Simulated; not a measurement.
# Calculations on BH2F3

### Relaxation

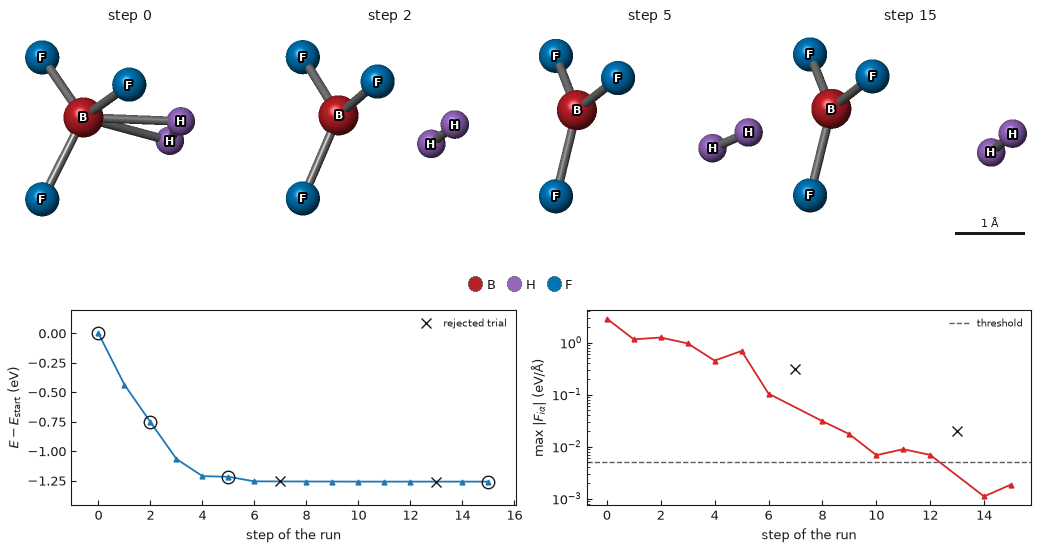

Frames of a relaxation of BH₂F₃ (started from a transition state, displaced along its imaginary mode), marked on the history of the run. A ball-and-stick model, seen at a tilt.

These are results of RKS PBE0-D4/def2-TZVP, not measurements.

Input file:
```yaml
crystal:
  periodic: [false, false, false]
  atoms:
    - {symbol: B, position_ang: [-0.259038, -0.267484, 0.019732]}
    - {symbol: H, position_ang: [0.602133, 0.870347, -0.502580]}
    - {symbol: F, position_ang: [-0.001593, -1.257853, -0.863532]}
    - {symbol: F, position_ang: [-1.503455, 0.257068, -0.039786]}
    - {symbol: H, position_ang: [0.795326, 0.700038, 0.162366]}
    - {symbol: F, position_ang: [0.366726, -0.302116, 1.223899]}
basis:
  gaussian: {orbitals: def2-TZVP}
hamiltonian: {xc: pbe0, dispersion: d4}
relax: {f_tol: 0.005, max_steps: 200}
```

Launched with:
```bash
dft run in.yaml --threads 2 --pin off --events-out ev --progress --plain --max-ram 4352MiB
```

Q: Describe the path.

A: The atom that moves furthest after the best rigid fit is H5 (0.88 Å). By element the largest moves are H 0.88 Å, F 0.62 Å, B 0.57 Å. Among the contacts that change: B1–H5 1.438 → 2.812 Å, B1–H2 1.520 → 2.824 Å, B1–F6 1.357 → 1.312 Å, B1–F3 1.352 → 1.311 Å. Bonds break, among them: B1–H5 (1.44 → 2.81 Å). Among the angles between lasting bonds that change: F3–B1–F4 115.5° → 120.0°. After 13 accepted moves (15 points after the start) the energy has fallen by 1.257 eV. Largest force component: 2.9 eV/Å at the start, 0.0019 eV/Å at the end. The line search rejected the trial steps at points 7, 13 of the run, counted from 0. From step 0 to 2: H5 moves most (0.23 Å), energy −0.752 eV. From step 2 to 5: H5 moves most (0.57 Å), energy −0.464 eV. From step 5 to 15: H2 moves most (0.31 Å), energy −0.041 eV.

```
step  E − E(0), eV  largest force component, eV/Å      note
   0        0.0000                         2.8941          
   1       -0.4348                         1.1563          
   2       -0.7521                         1.2554          
   3       -1.0647                         0.9659          
   4       -1.2102                         0.4513          
   5       -1.2157                         0.6917          
   6       -1.2542                         0.1044          
   7       -1.2532                         0.3057  rejected
   8       -1.2556                         0.0309          
   9       -1.2561                         0.0174          
  10       -1.2566                         0.0068          
  11       -1.2566                         0.0089          
  12       -1.2566                         0.0069          
  13       -1.2566                         0.0197  rejected
  14       -1.2566                         0.0011          
  15       -1.2567                         0.0019
```

### Relaxation

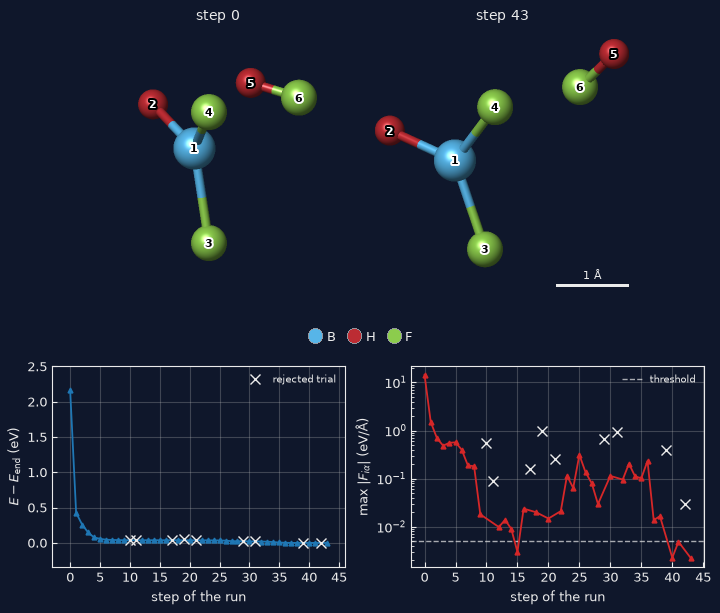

First and last geometry of a relaxation of BH2F3 (started from a transition state, displaced along its imaginary mode), with the history of the run. The picture is a ball-and-stick view, seen from a free direction.

Theory: RKS PBE0-D4/def2-TZVP. Set-up: force threshold 0.005 eV/Å; at most 200 steps.

Question: Read the history and describe the run.

Answer: It converged. The largest move after the best rigid fit is that of H5, 1.23 Å. By element the largest moves are H 1.23 Å, F 0.58 Å, B 0.37 Å. Some distances before and after: B1–H5 1.688 → 2.820 Å, B1–F6 1.861 → 2.547 Å, H5–F6 0.752 → 0.923 Å, B1–F3 1.347 → 1.313 Å. The energy falls by 2.164 eV in 34 accepted moves (43 points after the start). Largest force component: 14 eV/Å at the start, 0.0022 eV/Å at the end. The line search rejected the trial steps at points 10, 11, 17, 19, 21, 29, 31, 39 and more of the run, counted from 0. The forces were under the threshold at step 15 (counted from 0), but the run went on from there. The run took 73 s on 2 threads of Arm Neoverse V1, with other jobs on the host.

### Reaction

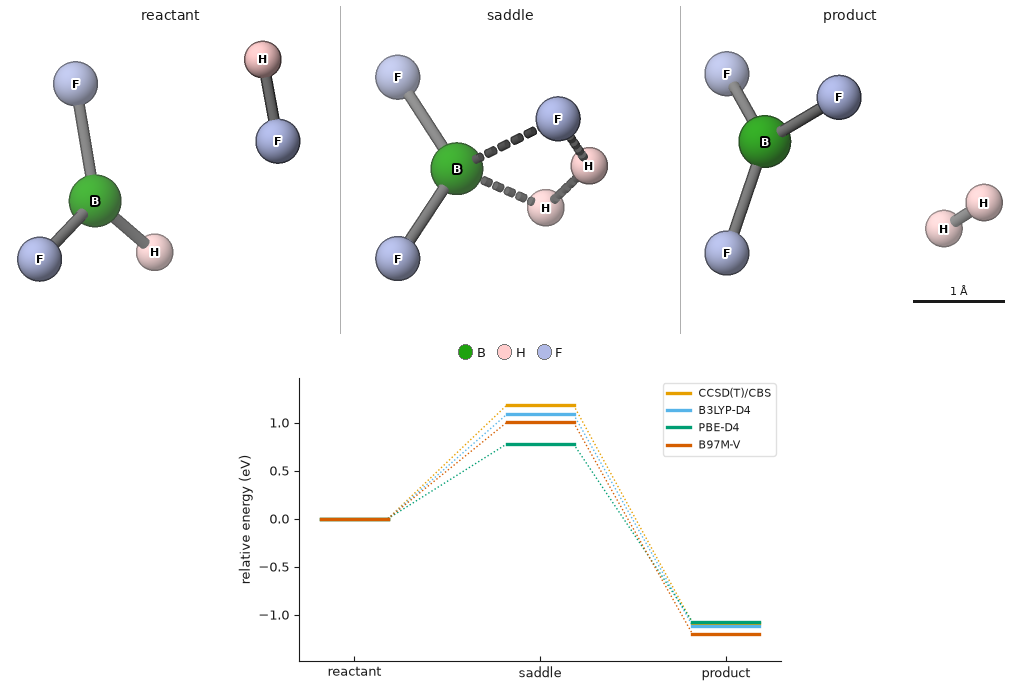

A reaction step of BH2F3, with its energy diagram. A ball-and-stick model, seen at a tilt. Dashed sticks mark bonds that form or break.

Stationary points at PBE0-D4/def2-TZVP, single-point energies with CCSD(T)/CBS, B3LYP-D4, PBE-D4, B97M-V (def2-TZVPP where no basis is named). The energies are electronic, without zero-point or thermal terms, and both ends are the relaxed geometries reached downhill from the saddle, with any fragments still in contact. CCSD(T)/CBS stands for a frozen-core estimate: MP2 correlation extrapolated from def2-TZVPP and def2-QZVPP, CCSD(T) minus MP2 from the smaller set.

Describe the step and its energetics.

Answer. Counted by bonded pieces, the reactant holds BHF₂ + HF and the product holds BF₃ + H₂. From the reactant over the saddle to the product, bonds form: B–F (2.55 → 1.61 → 1.31 Å), H–H (3.32 → 1.08 → 0.75 Å). Bonds break: B–H (1.19 → 1.33 → 2.82 Å), F–H (0.92 → 1.14 → 2.91 Å). The saddle has one imaginary mode, 1214i cm⁻¹. The end the product keeps a soft imaginary mode of 33i cm⁻¹, so it isn't quite a minimum. With CCSD(T)/CBS the barrier is 1.18 eV from the reactant and 2.27 eV from the product, and the product lies 1.08 eV below the reactant.

```csv
level,barrier from the reactant (eV),barrier from the product (eV),the product less the reactant (eV)
CCSD(T)/CBS,1.18,2.27,−1.08
B3LYP-D4,1.09,2.20,−1.11
PBE-D4,0.78,1.85,−1.07
B97M-V,1.00,2.20,−1.20
```

Against CCSD(T)/CBS, B3LYP-D4 comes closest on the barrier from the reactant (−0.10 eV) and PBE-D4 misses most (−0.40 eV).

Limits of the set-up: the start holds two separate molecules, 2.5 Å apart at their closest, whose relative position is a soft coordinate.

### Path

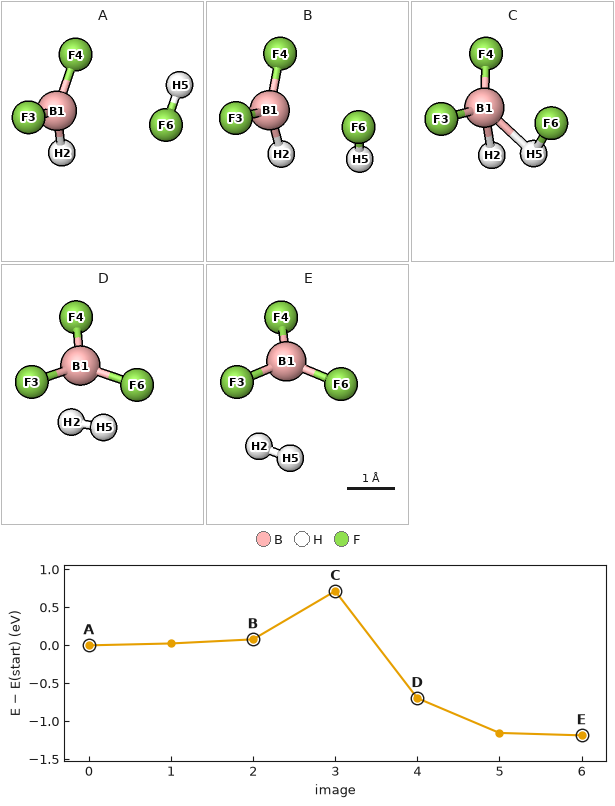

A nudged-elastic-band calculation for BH2F3, made up of BHF2 and HF. Images are numbered from 0 (start) to 6 (end). Frames A to E are images 0, 2, 3, 4, 6. Style: ball-and-stick. Shown at a tilt.

Level of theory: RKS PBE0-D4/def2-SVP. Set-up: 5 movable images; climbing image.

### Read off the barrier and say what moves.

The highest point, image 3, lies 0.72 eV above the start and 1.90 eV above the end; the end is at −1.19 eV relative to the start. Breaking: B1–H2 (1.19 → 1.34 at the top → 2.82 Å), H5–F6 (0.92 → 1.14 at the top → 2.91 Å). Forming: B1–F6 (2.55 → 1.60 at the top → 1.31 Å), H2–H5 (3.32 → 1.09 at the top → 0.75 Å). The band converged in 23 iterations. The largest component of the band force went from 5 to 0.0084 eV/Å. The climbing image converged on the top of the path. The largest force component is 0.27 eV/Å at the start and 0.37 eV/Å at the end; unless such forces sit on atoms held in place, that end is no minimum, and the barrier measured from it can be far off.

Limits of the set-up: the start holds two separate molecules, 2.5 Å apart at their closest, whose relative position is a soft coordinate.
